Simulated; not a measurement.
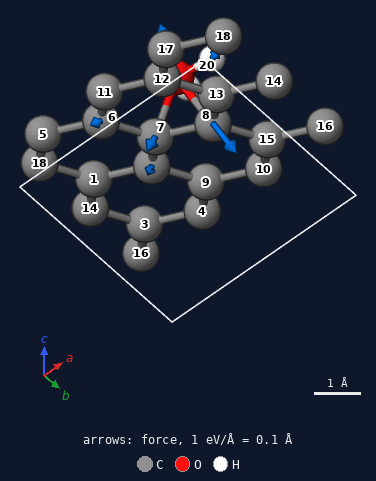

Starting geometry of a slab of composition H$_{2}$C$_{18}$O with the computed forces as blue arrows. The picture is a ball-and-stick view of the cell of the calculation, outlined in the plane, without the vacuum (origin shifted), seen from a free direction.

It is H2O on graphene monolayer, set down by a guess. The run was meant to prepare an end point of a later path (molecule hop) calculation, from a guessed geometry; whether the relaxed structure still is that end point isn't judged here.

All numbers below come from DFT PBEsol, scalar-relativistic, plane waves, PAW. (plane-wave cutoff 420 eV; k-point mesh 2 × 2 × 1; occupations gaussian; smearing width 0.05 eV; no spin polarisation; atoms relaxed in a fixed cell; force threshold 0.03 eV/Å; at most 60 steps)

### Is this structure relaxed? If not, where do the atoms go?

It isn't relaxed: the largest force vector, on the O atom, is 14.66 eV/Å. The final displacements follow the starting forces only in part (cosine between the two patterns 0.47). After 30 accepted moves (38 points after the start) the energy has fallen by 7.593 eV per cell of the calculation. The largest force component goes from 14 to 0.022 eV/Å. The line search rejected the trial steps at points 11, 14, 15, 19, 21, 29, 34 of the run, counted from 0. 1 step only repeated the SCF at the same geometry. The forces were under the threshold at step 28 (counted from 0), but the run went on from there. The largest move relative to the structure's centre is that of an H atom, 2.01 Å along the normal (+c). By element the largest moves are H 2.01 Å, O 1.89 Å, C 0.25 Å. The lattice vectors keep their values. Some distances before and after: C–O 1.439 → 3.553 Å, C–O 1.614 → 3.380 Å, C–C 1.424 → 1.441 Å, H–O 0.959 → 0.971 Å. Near contacts open: C–O (1.44 → 3.55 Å), C–O (1.61 → 3.38 Å). Cost: 2.5 min on 1 thread of AMD EPYC 9B14 (Zen 4) (shared host), peak memory 0.8 GiB.

Limits of the set-up: the periodic images lie only 7.4 Å apart, so the values are limited by the cell's size.
